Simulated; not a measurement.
# 1T-CaBr₂ 5 layers from above and from the side

1T-CaBr₂ 5 layers; a = 4.213 Å in the plane. Cell and atoms were relaxed with PBE with D3(BJ) dispersion.

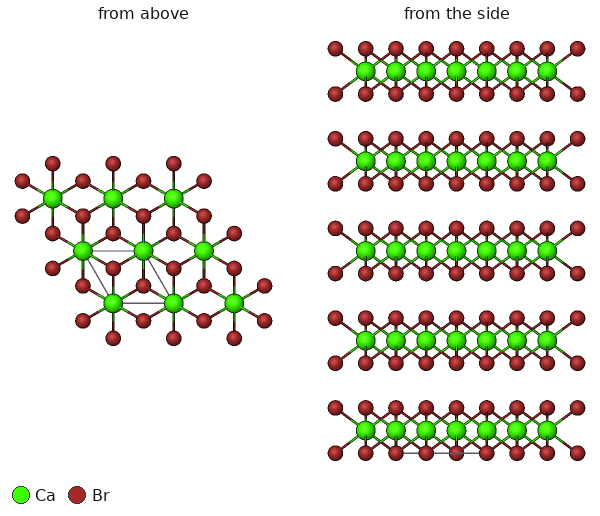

Five layers lie on one another. The gap between them, from the highest nuclei of one to the lowest of the next, measures 3.11 Å, and no bonds cross it. The closest atoms on its two sides are 3.95 Å apart. Each Ca has six Br neighbours, 2.89–2.90 Å away, at the corners of an octahedron. Seen from above, the upper and lower neighbours of Ca show at different places, turned by about 60°, which tells the octahedron from a prism.

Run time: 5.2 min on 4 threads of Arm Neoverse V1, shared host (cell relaxation, PBE-D3(BJ), CaBr2, 15 atoms, k-mesh 12×12×1, cutoff 420 eV).
